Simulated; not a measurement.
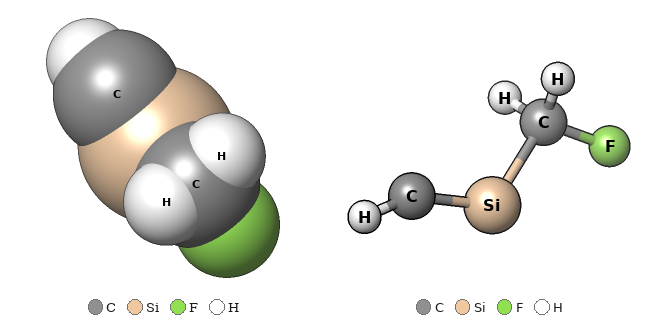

The same structure drawn twice, from different directions.

The computed structure is the end point of a PBE0-D4/def2-TZVP optimisation. No frequency run is at hand to confirm it as a minimum.

What does the picture show?

The molecule is C₂H₃FSi. This geometry has Cs symmetry. Coordination: 1 C bent; 1 Si bent; 1 C tetrahedral.

The PBE0-D4/def2-TZVP run behind this (7 atoms in its input) took 19 s of wall time on 2 threads of Arm Neoverse V2. The host was shared, so the time is rough. The program was a development build.
